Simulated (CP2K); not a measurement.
**CH6ClSi2 (SMILES C[Si]([SiH3])Cl): PM6**

Aim: the energy change on altering one bond length of CH6ClSi2 at PM6, from 2 runs. 

Program for the calculation: CP2K 2026.2.

4 further runs of the same task are left out: 4 set aside as unsound or not needed. Runs told in other sessions of the task aren't counted.

### Step 1. The structure to begin with

CH6ClSi2 has 10 atoms, charge 0, and is taken as a doublet. As SMILES, `C[Si]([SiH3])Cl`. The coordinates come from a PBE0-D4/def2-TZVP relaxation.

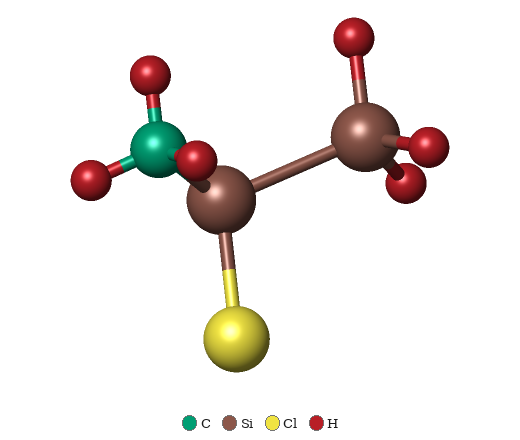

The structure, seen from a chosen angle (carbon teal, silicon brown, chlorine yellow, hydrogen red).

### Step 2. The energy at PM6

File molecule.inp:

```
&GLOBAL
    PROJECT molecule
    RUN_TYPE ENERGY
    PRINT_LEVEL MEDIUM
&END

&FORCE_EVAL
    METHOD Quickstep
    &DFT
        CHARGE 0
        MULTIPLICITY 2
        SPIN_POLARIZED T
        ! Quickstep
        &QS
            METHOD PM6
            EPS_DEFAULT 1.0E-10
            &SE
                &COULOMB
                    CUTOFF [angstrom] 50
                    RC_RANGE [angstrom] 0
                &END
                &EXCHANGE
                    CUTOFF [angstrom] 50
                    RC_RANGE [angstrom] 0
                &END
            &END
        &END
        &POISSON
            PERIODIC NONE
            POISSON_SOLVER ANALYTIC
        &END
        &SCF
            SCF_GUESS ATOMIC
            EPS_SCF 1.0E-06
            MAX_SCF 80
            ADDED_MOS 2
            &DIAGONALIZATION
                ALGORITHM STANDARD
            &END
            &MIXING
                METHOD DIRECT_P_MIXING
                ALPHA 0.4
            &END
        &END
        &PRINT
            &MOMENTS
                PERIODIC F
                REFERENCE COM
                MAX_MOMENT 1
            &END
            &MO ON
                ENERGIES T
                OCCUPATION_NUMBERS T
                NDIGITS 6
                &EACH
                    QS_SCF 0
                &END
                ADD_LAST NUMERIC
            &END
            &HIRSHFELD OFF
            &END
        &END
    &END
    &SUBSYS
        &CELL
            ABC [angstrom] 14.6 14.5 13.7
            PERIODIC NONE
        &END
        &COORD
            C      6.289850     8.910600     5.757600
            Si     6.714050     7.087300     5.771200
            Si     8.360950     6.460800     7.308000
            Cl     4.984350     6.022100     6.186600
            H      7.186150     9.500900     5.551600
            H      5.883950     9.215500     6.726300
            H      5.545850     9.126800     4.988300
            H      8.597950     4.999100     7.193000
            H      7.978850     6.783800     8.711700
            H      9.615650     7.188900     6.974400
        &END
    &END
&END
```

On the command line:

```sh
$ OMP_NUM_THREADS=1 cp2k.psmp -i molecule.inp -o molecule.out
```

The program printed:

```text
CP2K| version string:                                       CP2K version 2026.2
[...]
 GLOBAL| Method name                                                        CP2K
[...]
 GLOBAL| Run type                                                         ENERGY
[...]
                             - Atoms:                                         10
[...]
                             - Spherical basis functions:                     37
[...]
 Number of electrons:                                                         13
[...]
     1 P_Mix/Diag. 0.40E+00    0.0     0.44663422       -17.2639291098 -1.73E+01
[...]
    22 DIIS/Diag.  0.48E-06    0.0     0.00000092       -22.2054741634 -1.61E-11
  *** SCF run converged in    22 steps ***
  Core-core repulsion energy [eV]:                           1178.95969233543292
  Core Hamiltonian energy [eV]:                              -934.37935427535547
  Two-electron integral energy [eV]:                        -1697.64403847620770
  Electronic energy [eV]:                                   -1783.20137351345943
  Total energy [eV]:                                         -604.24168117802651
  Atomic reference energy [eV]:                               604.07346352128968
  Heat of formation [kcal/mol]:                                -3.87919162669517
[...]
 SE_DIPOLE| Moment [Debye]         -1.56385943      -1.52679157      -0.30724678
 SE_DIPOLE| Derivative [a.u.]       0.00000000       0.00000000       0.00000000
 ENERGY| Total FORCE_EVAL ( QS ) energy [hartree]            -22.205474163433287
[...]
```

Run time: 0.32 s. Hardware: 1 thread of Arm Neoverse V1, shared host.

### Step 3. The distorted shape, same level

File mol.inp:

```
&FORCE_EVAL
  METHOD Quickstep
  &DFT
    CHARGE 0
    MULTIPLICITY 2
    LSD T
    &QS
      METHOD PM6
      EPS_DEFAULT 1.0E-10
      &SE
        &COULOMB
          CUTOFF [angstrom] 50
          RC_RANGE [angstrom] 0
        &END COULOMB
        &EXCHANGE
          CUTOFF [angstrom] 50
          RC_RANGE [angstrom] 0
        &END EXCHANGE
      &END SE
    &END QS
    &POISSON
      PERIODIC NONE
      POISSON_SOLVER ANALYTIC
    &END POISSON
    &SCF
      SCF_GUESS ATOMIC
      EPS_SCF 1.0E-06
      MAX_SCF 80
      ADDED_MOS 2
      &DIAGONALIZATION
        ALGORITHM STANDARD
      &END DIAGONALIZATION
      &MIXING
        METHOD DIRECT_P_MIXING
        ALPHA 0.4
      &END MIXING
    &END SCF
    &PRINT
      &MOMENTS
        PERIODIC F
        REFERENCE COM
        MAX_MOMENT 1
      &END MOMENTS
      &MO ON
        ENERGIES T
        OCCUPATION_NUMBERS T
        NDIGITS 6
        &EACH
          QS_SCF 0
        &END EACH
        ADD_LAST NUMERIC
      &END MO
      &HIRSHFELD OFF
      &END HIRSHFELD
    &END PRINT
  &END DFT
  &SUBSYS
    &CELL
      ABC [angstrom] 14.6 14.5 13.7
      PERIODIC NONE
    &END CELL
    &COORD
      C      6.289850     8.910600     5.757600
      Si     6.714050     7.087300     5.771200
      Si     8.360950     6.460800     7.308000
      Cl     4.984350     6.022100     6.186600
      H      7.186150     9.500900     5.551600
      H      5.680998     9.367952     7.210655
      H      5.545850     9.126800     4.988300
      H      8.597950     4.999100     7.193000
      H      7.978850     6.783800     8.711700
      H      9.615650     7.188900     6.974400
    &END COORD
  &END SUBSYS
&END FORCE_EVAL

&GLOBAL
  PROJECT mol
  RUN_TYPE ENERGY
  PRINT_LEVEL MEDIUM
&END GLOBAL
```

On the command line:

```sh
$ OMP_NUM_THREADS=1 cp2k.psmp -i mol.inp -o mol.out
```

The program printed:

```text
CP2K| version string:                                       CP2K version 2026.2
[...]
 GLOBAL| Method name                                                        CP2K
[...]
 GLOBAL| Run type                                                         ENERGY
[...]
                             - Atoms:                                         10
[...]
                             - Spherical basis functions:                     37
[...]
 Number of electrons:                                                         13
[...]
     1 P_Mix/Diag. 0.40E+00    0.0     0.45026112       -17.4247348218 -1.74E+01
[...]
    36 DIIS/Diag.  0.22E-06    0.0     0.00000064       -22.1234418547 -1.24E-12
  *** SCF run converged in    36 steps ***
  Core-core repulsion energy [eV]:                           1159.49313903380016
  Core Hamiltonian energy [eV]:                              -928.48811067404472
  Two-electron integral energy [eV]:                        -1666.02899379193332
  Electronic energy [eV]:                                   -1761.50260757001161
  Total energy [eV]:                                         -602.00946853621133
  Atomic reference energy [eV]:                               604.07346352128968
  Heat of formation [kcal/mol]:                                47.59685884929002
[...]
 SE_DIPOLE| Moment [Debye]         -1.24140902      -2.04409950      -0.84841428
 SE_DIPOLE| Derivative [a.u.]       0.00000000       0.00000000       0.00000000
 ENERGY| Total FORCE_EVAL ( QS ) energy [hartree]            -22.123441854691396
[...]
```

It took 0.36 s on 1 thread of Arm Neoverse V1, shared host.

### Step 4. Results

At PM6:

| quantity | value |
| --- | --- |
| first shape: total energy | -22.20547 Eh |
| first shape: dipole moment | 2.21 D |
| first shape: HOMO energy (highest over α and β) | -6.84 eV |
| first shape: LUMO energy (lowest over α and β) | -1.38 eV |
| first shape: heat of formation | -3.9 kcal/mol |
| distorted shape: total energy | -22.12344 Eh |
| distorted shape: dipole moment | 2.54 D |
| distorted shape: HOMO energy (highest over α and β) | -6.73 eV |
| distorted shape: LUMO energy (lowest over α and β) | -1.30 eV |
| distorted shape: heat of formation | 47.6 kcal/mol |
| energy change with the C1–H6 bond stretched from 1.094 to 1.641 Å | 2.232 eV |

With the C1–H6 bond stretched from 1.094 to 1.641 Å the energy rises by 2.23 eV (51 kcal/mol). The first shape isn't relaxed at this level, so the change isn't measured from a minimum.
